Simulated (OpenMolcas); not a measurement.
## AlH$_{3}$SO: single-point calculation

The run: single-point calculation of AlH$_{3}$SO. Method and program: MP2/MIDI, RHF, in an applied electric field (OpenMolcas 26.06).

The geometry comes from this level: PBE0-D4/def2-TZVP.

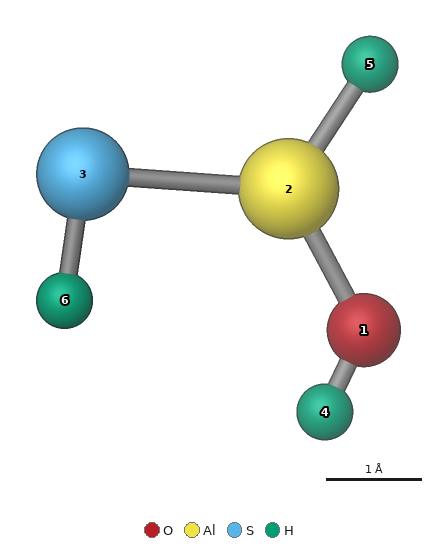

**Figure 1.** The structure (ball-and-stick view, seen on its broad side; atoms are numbered from 1 in the order of the input). Sticks mark near contacts.

## The input
```
&gateway
 baslib = $CurrDir
 coord = struct.xyz
 basis = MIDI
 group = NoSym

&seward

&ffpt
 dipole
 Y -0.002

&scf
 prorbitals = 1 1

&mbpt2
 frozen = 11
```

## File struct.xyz
```
6

O     -1.108900    -0.531100    -0.885000
Al     0.267100     0.390800    -0.551000
S      1.228200     0.385700     1.412200
H     -1.564400    -1.105800    -0.273700
H      0.868700     1.276400    -1.698100
H      0.351400    -0.480000     1.949300
```

Run on 1 thread of Arm Neoverse V1, 24 GiB of memory available, shared host.

Launched with:
```bash
export MOLCAS_MEM=1860
pymolcas job.inp > job.log
```

## The program's output
```
--- Start Module: gateway ---

                                              &GATEWAY

                       available to each process: 1.9 GB of memory, 1 thread

 Basis Set     1 Label: O.MIDI
 Basis set is read from library:.
 basistype.tbl is not found

 Basis Set     2 Label: AL.MIDI
 Basis set is read from library:.
 basistype.tbl is not found

 Basis Set     3 Label: S.MIDI
 Basis set is read from library:.
 basistype.tbl is not found

 Basis Set     4 Label: H.MIDI
 Basis set is read from library:.
 basistype.tbl is not found

++    Symmetry information:
      ---------------------

                    Character Table for C1

                             E
                    a        1  x, y, xy, Rz, z, xz, Ry, yz, Rx, I
--

++    Basis set information:
      ----------------------

      Basis set label: O.MIDI.........

      Electronic valence basis set:
      ------------------
      Associated Effective Charge   8.000000 au
      Associated Actual Charge      8.000000 au
      Nuclear Model: Point charge

      Shell  nPrim  nBasis  Cartesian Spherical Contaminant
         s       6       3        X
         p       3       2        X

      Basis set label: AL.MIDI.........

      Electronic valence basis set:
      ------------------
      Associated Effective Charge  13.000000 au
      Associated Actual Charge     13.000000 au
      Nuclear Model: Point charge

      Shell  nPrim  nBasis  Cartesian Spherical Contaminant
         s       9       4        X
         p       6       3        X

      Basis set label: S.MIDI.........

      Electronic valence basis set:
      ------------------
      Associated Effective Charge  16.000000 au
      Associated Actual Charge     16.000000 au
      Nuclear Model: Point charge

      Shell  nPrim  nBasis  Cartesian Spherical Contaminant
         s       9       4        X
         p       6       3        X

      Basis set label: H.MIDI.........

      Electronic valence basis set:
      ------------------
      Associated Effective Charge   1.000000 au
      Associated Actual Charge      1.000000 au
      Nuclear Model: Point charge

      Shell  nPrim  nBasis  Cartesian Spherical Contaminant
         s       3       2        X
--

++    Molecular structure info:
      -------------------------

                    ************************************************
                    **** Cartesian Coordinates / bohr, angstrom ****
                    ************************************************

     Center  Label                x              y              z                     x              y              z
        1      O1              -2.095517      -1.003634      -1.672408             -1.108900      -0.531100      -0.885000
        2      AL2              0.504746       0.738505      -1.041239              0.267100       0.390800      -0.551000
        3      S3               2.320962       0.728867       2.668671              1.228200       0.385700       1.412200
        4      H4              -2.956288      -2.089659      -0.517218             -1.564400      -1.105800      -0.273700
        5      H5               1.641605       2.412046      -3.208944              0.868700       1.276400      -1.698100
        6      H6               0.664050      -0.907069       3.683643              0.351400      -0.480000       1.949300

                    ***************************************
                    *    InterNuclear Distances / bohr    *
                    ***************************************

               1 O1            2 AL2           3 S3            4 H4            5 H5            6 H6
    1 O1       0.000000
    2 AL2      3.192928        0.000000
    3 S3       6.430537        4.130638        0.000000
    4 H4       1.804118        4.500207        6.778152        0.000000
    5 H5       5.290926        2.965153        6.151502        6.975053        0.000000
    6 H6       6.025929        5.005777        2.540042        5.670326        7.712321        0.000000

                    *******************************************
                    *    InterNuclear Distances / angstrom    *
                    *******************************************

               1 O1            2 AL2           3 S3            4 H4            5 H5            6 H6
    1 O1       0.000000
    2 AL2      1.689625        0.000000
    3 S3       3.402894        2.185839        0.000000
    4 H4       0.954698        2.381407        3.586843        0.000000
    5 H5       2.799837        1.569092        3.255235        3.691039        0.000000
    6 H6       3.188784        2.648943        1.344132        3.000607        4.081185        0.000000
--

            Nuclear Potential Energy            131.68637785 au

--- Stop Module: gateway /rc=_RC_ALL_IS_WELL_ ---

--- Start Module: seward ---

                                              &SEWARD

                       available to each process: 1.9 GB of memory, 1 thread

               SEWARD will generate:
                  Multipole Moment integrals up to order  2
                  Kinetic Energy integrals
                  Nuclear Attraction integrals (point charge)
                  One-Electron Hamiltonian integrals
                  Velocity integrals
                  Orbital angular momentum around (  0.6881   0.3410   0.3903 )
                  Velocity quadrupole around (  0.6881   0.3410   0.3903 )
                  Two-Electron Repulsion integrals

                   Integrals are discarded if absolute value <: 1.00E-14
                   Integral cutoff threshold is set to       <: 1.00E-16

            Nuclear Potential Energy            131.68637785 au

      Basis set specifications :
      Symmetry species         a
      Basis functions           41

--- Stop Module: seward /rc=_RC_ALL_IS_WELL_ ---

--- Start Module: ffpt ---

                                               &FFPT

                       available to each process: 1.9 GB of memory, 1 thread

      Header of the ONEINT file:
      --------------------------

      Cartesian coordinates in angstrom:
      -----------------------------------------------------
      No.  Label        X            Y            Z
      -----------------------------------------------------
       1   O1        -1.10890000  -0.53110000  -0.88500000
       2   AL2        0.26710000   0.39080000  -0.55100000
       3   S3         1.22820000   0.38570000   1.41220000
       4   H4        -1.56440000  -1.10580000  -0.27370000
       5   H5         0.86870000   1.27640000  -1.69810000
       6   H6         0.35140000  -0.48000000   1.94930000
      -----------------------------------------------------
      Nuclear repulsion energy =  131.68637785

      The following tasks will be executed:
      -------------------------------------

      FFPT    DIPO    COMP    COMP0   Y= -0.002000

--- Stop Module: ffpt /rc=_RC_ALL_IS_WELL_ ---

--- Start Module: scf ---

                                                &SCF

                       available to each process: 1.9 GB of memory, 1 thread

++    Input section:
      --------------

      Header of the integral files:

      Cartesian coordinates in angstrom:
      -----------------------------------------------------
      No.  Label        X            Y            Z
      -----------------------------------------------------
       1   O1        -1.10890000  -0.53110000  -0.88500000
       2   AL2        0.26710000   0.39080000  -0.55100000
       3   S3         1.22820000   0.38570000   1.41220000
       4   H4        -1.56440000  -1.10580000  -0.27370000
       5   H5         0.86870000   1.27640000  -1.69810000
       6   H6         0.35140000  -0.48000000   1.94930000
      -----------------------------------------------------
      Nuclear repulsion energy =  131.68835908
--

++    Orbital specifications:
      -----------------------

      Symmetry species               1
                                     a
      Frozen orbitals                0
      Occupied orbitals             20
      Secondary orbitals            21
      Deleted orbitals               0
      Total number of orbitals      41
      Number of basis functions     41
--

      Molecular charge                           0.000

++    Optimization specifications:
      ----------------------------

      SCF Algorithm: Conventional
      Minimized density differences are used
      Number of density matrices in core                 5
      Maximum number of NDDO SCF iterations            400
      Maximum number of HF SCF iterations              400
      Threshold for SCF energy change             1.00E-09
      Threshold for density matrix                1.00E-04
      Threshold for Fock matrix                   1.50E-04
      Threshold for linear dependence             1.00E-09
      Threshold at which DIIS is turned on        1.50E-01
      Maximum depth in the DIIS procedure                5
      Maximum depth in the BFGS Hessian update          30
      Threshold at which QNR/C2DIIS is turned on  7.50E-02
      Threshold for Norm(delta) (QNR/C2DIIS)      1.00E-03
      All orbitals punched on: SCFORB
--

      Input vectors read from INPORB
      Orbital file label: *Guess orbitals

++ Convergence information
                                   SCF        iterations: Energy and convergence statistics

Iter     Tot. SCF        One-elec.       Two-elec.     Energy      Max Dij or  Max Fij      DNorm      TNorm      AccCon     Time
         Energy          Energy          Energy        Change      Delta Norm                                                in Sec.
   1  -712.144723939 -1249.111430295   405.278347272   0.00E+00    2.65E-01*   1.62E-01*    8.31E+00   1.25E+02   None         0.
   2  -712.348545494 -1248.094449510   404.057544932  -2.04E-01*   9.64E-02*   8.00E-02*    1.70E+00   1.25E+02   EDIIS        0.
   3  -712.367698573 -1249.748832428   405.692774771  -1.92E-02*   1.51E-02*   3.82E-02*    5.02E-01   1.25E+02   c2DIIS       0.
   4  -712.377853478 -1249.179848205   405.113635643  -1.02E-02*   7.64E-03*   4.31E-03*    7.63E-02   1.25E+02   QNRc2DIIS    0.
   5  -712.378006245 -1249.234697042   405.168331714  -1.53E-04*   5.28E-03*   1.81E-03*    1.09E-02   1.25E+02   QNRc2DIIS    0.
   6  -712.378030329 -1249.223457161   405.157067748  -2.41E-05*   8.81E-04    6.82E-04*    2.04E-03   1.25E+02   QNRc2DIIS    0.
   7  -712.378032849 -1249.227561476   405.161169543  -2.52E-06*   3.46E-04    7.73E-05     7.34E-04   1.25E+02   QNRc2DIIS    0.
   8  -712.378032982 -1249.227319031   405.160926965  -1.33E-07*   2.81E-05    5.91E-06     2.78E-04   1.25E+02   QNRc2DIIS    0.
   9  -712.378032983 -1249.227292129   405.160900062  -9.73E-10    6.34E-06    1.31E-06     7.68E-05   1.25E+02   QNRc2DIIS    0.

       Convergence after   9 Iterations
--

 *****************************************************************************************************************************
 *                                             SCF/KS-DFT Program, Final results                                             *
 *                                                       Final Results                                                       *
 *****************************************************************************************************************************

::    Total SCF energy                               -712.3780329832
      One-electron energy                           -1249.2272921292
      Two-electron energy                             405.1609000623
      Nuclear repulsion energy                        131.6883590837
      Kinetic energy (interpolated)                   709.4411630726
      Virial theorem                                    1.0041396948
      Total spin, S(S+1)                                0.0000000000
      Total spin, S                                     0.0000000000
      Max non-diagonal density matrix element           0.0000073149
      Max non-diagonal Fock matrix element              0.0000005280

      All orbitals with orbital energies smaller than  E(LUMO)+0.5 are printed

++    Molecular orbitals:
      -------------------

      Title: SCF orbitals

      Molecular orbitals for symmetry species 1: a

          Orbital            1         2         3         4         5         6         7         8         9        10
          Energy          -91.3604  -58.1932  -20.4287   -8.9469   -6.5974   -6.5957   -6.5950   -4.9874   -3.2730   -3.2730
          Occ. No.          2.0000    2.0000    2.0000    2.0000    2.0000    2.0000    2.0000    2.0000    2.0000    2.0000

          Orbital           11        12        13        14        15        16        17        18        19        20
          Energy           -3.2716   -1.3271   -0.9860   -0.6969   -0.5725   -0.5345   -0.5058   -0.4881   -0.4205   -0.3991
          Occ. No.          2.0000    2.0000    2.0000    2.0000    2.0000    2.0000    2.0000    2.0000    2.0000    2.0000

          Orbital           21        22        23        24        25        26        27        28        29        30
          Energy            0.0687    0.0973    0.1597    0.2170    0.2288    0.2644    0.3269    0.3356    0.4013    0.4161
          Occ. No.          0.0000    0.0000    0.0000    0.0000    0.0000    0.0000    0.0000    0.0000    0.0000    0.0000

--

++    Molecular charges:
      ------------------

      Mulliken charges per centre and basis function type
      ---------------------------------------------------

                O1      AL2     S3      H4      H5      H6
      1s       3.8881  4.7706  5.9271  0.6159  1.1479  0.8138
      2px      1.7022  2.2381  3.5868  0.0000  0.0000  0.0000
      2pz      1.6919  2.5271  3.4650  0.0000  0.0000  0.0000
      2py      1.6759  2.3448  3.6049  0.0000  0.0000  0.0000
      Total    8.9581 11.8805 16.5838  0.6159  1.1479  0.8138

      N-E     -0.9581  1.1195 -0.5838  0.3841 -0.1479  0.1862

      Total electronic charge=   40.000000

      Total            charge=   -0.000000
--

++    Molecular properties:
      ---------------------

      Charge (e):
                      =   -0.0000
      Dipole Moment (debye):
      Origin of the operator (angstrom)=    0.3641    0.1804    0.2066
                   X= -1.7095E+00               Y= -1.4693E+00               Z=  7.4129E-01           Total=  2.3729E+00
      Quadrupole Moment (debye*angstrom):
      Origin of the operator (angstrom)=    0.3641    0.1804    0.2066
                  XX= -3.6996E+01              XY= -9.0114E-01              XZ= -6.8594E+00              YY= -3.2328E+01
                  YZ= -2.0105E+00              ZZ= -4.1030E+01
      In traceless form (debye*angstrom)
                  XX= -3.1711E-01              XY= -1.3517E+00              XZ= -1.0289E+01              YY=  6.6853E+00
                  YZ= -3.0157E+00              ZZ= -6.3681E+00
--

--- Stop Module: scf /rc=_RC_ALL_IS_WELL_ ---

--- Start Module: mbpt2 ---

                                               &MBPT2

                       available to each process: 1.9 GB of memory, 1 thread

WARNING!
Default frozen orbitals as non valence orbitals is overwritten by user input.
Default values:   8

      Cartesian coordinates in angstrom:
      -----------------------------------------------------
      No.  Label        X            Y            Z
      -----------------------------------------------------
       1   O1        -1.10890000  -0.53110000  -0.88500000
       2   AL2        0.26710000   0.39080000  -0.55100000
       3   S3         1.22820000   0.38570000   1.41220000
       4   H4        -1.56440000  -1.10580000  -0.27370000
       5   H5         0.86870000   1.27640000  -1.69810000
       6   H6         0.35140000  -0.48000000   1.94930000
      -----------------------------------------------------
      Nuclear repulsion energy =  131.68835908

      Contents of RUNFILE file:
      -------------------------

      Symmetry species                           1
                                                 a
      Number of basis functions                 41
      Frozen occupied orbitals                  11
      Active occupied orbitals                   9
      Active external orbitals                  21
      Deleted external orbitals                  0

      Reference numbers of frozen occupied orbitals according to the original input sequence
      symmetry species 1                        1  2  3  4  5  6  7  8  9 10 11

      Energies of the active occupied orbitals

      symmetry species 1                    -1.327075     -0.986038     -0.696882     -0.572470     -0.534482
                                            -0.505836     -0.488125     -0.420488     -0.399129

      Energies of the active external orbitals

      symmetry species 1                     0.068703      0.097309      0.159665      0.216986      0.228753
                                             0.264424      0.326944      0.335609      0.401254      0.416117
                                             0.719761      0.826527      1.038501      1.094831      1.109758
                                             1.482654      1.592936      1.706362      1.836323      1.938560
                                             2.087491

      ********************************************************************************************************
      *                                               Results                                                *
      ********************************************************************************************************

 Conventional algorithm used...

       SCF energy                           =     -712.3780329832 a.u.
       Second-order correlation energy      =       -0.1838804101 a.u.

       Total energy                         =     -712.5619133933 a.u.
       Reference weight ( Cref**2 )         =        0.93500

::    Total MBPT2 energy                             -712.5619133933

       Zeroth-order energy (E0)             =     -307.2171329210 a.u.

       Shanks-type energy S1(E)             =     -712.5619968845 a.u.

       Data processing and timing information:

       Section                                              time(sec)
                                                          CPU  Elapsed

      Input data processing                              0.02      0.03
      Transformation of integrals                        0.02      0.02
      MBPT2 calculations (BJAI)                          0.00      0.00
      Total MBPT2 calculations                           0.04      0.05

--- Stop Module: mbpt2 /rc=_RC_ALL_IS_WELL_ ---

.##################.
.# Happy landing! #.
.##################.

    Timing: Wall=1.64 User=1.19 System=0.43
```

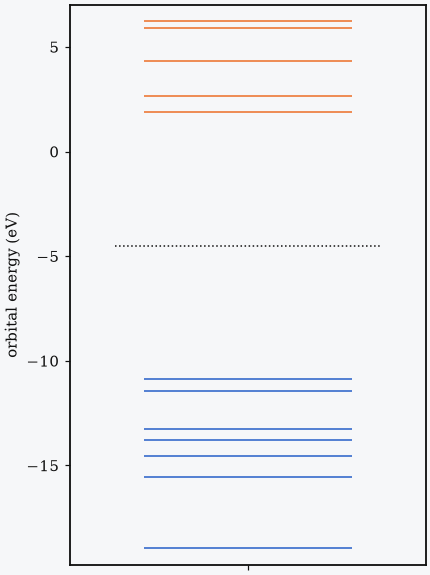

**Figure 2.** Orbital energies near the frontier (SCF reference); the dotted line parts filled from empty levels, and levels within 0.02 eV of each other stand side by side. Highest filled −10.86 eV, lowest empty 1.87 eV, 12.73 eV apart.

## Summary

```csv
quantity,value
outcome,converged
total energy,−712.561913 hartree
SCF energy,−712.378033 hartree
MP2 energy,−712.561913 hartree
correlation energy,−0.183880 hartree
basis functions,41
HOMO of the SCF reference,−10.86 eV
LUMO of the SCF reference,1.87 eV
wall time,1.9 s
peak memory,0.37 GiB
```
